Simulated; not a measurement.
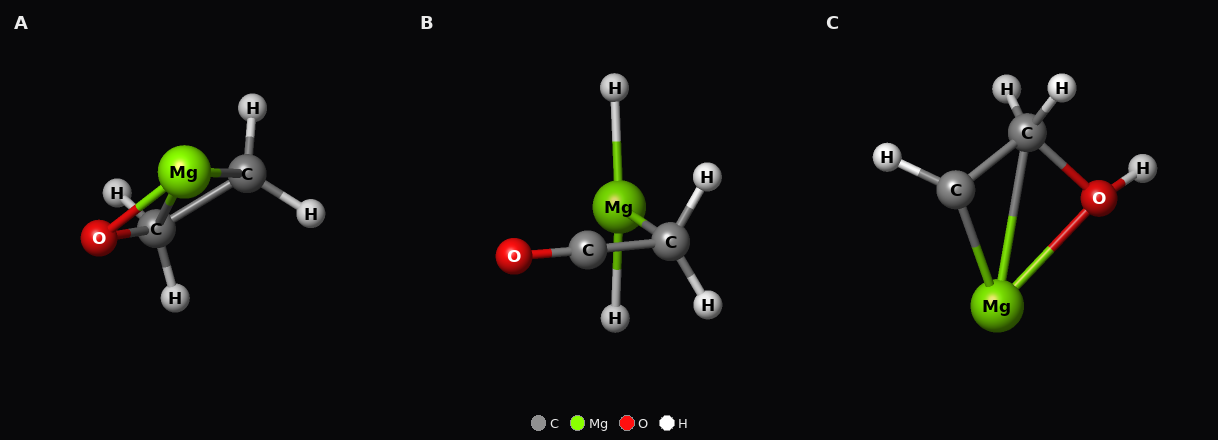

3 stationary structures of one formula. Geometries: PBE0-D4/def2-TZVP. Electronic energies: ωB97M-V/def2-TZVPP, without zero-point energy. No frequency run is at hand to confirm each as a minimum. Each is one conformer, not always the lowest.

Which structure is the most stable?

A is lowest (Cs); B lies 94.8 kJ/mol above it (Cs), C lies 234.3 kJ/mol above it (C1).

Timing: 3 timed runs behind this (wB97M-V/def2-TZVPP; inputs of 8 atoms) took 9 to 12 s of wall time each, on 2 threads of Arm Neoverse V1. The hosts were shared with other jobs. The program was a development build.
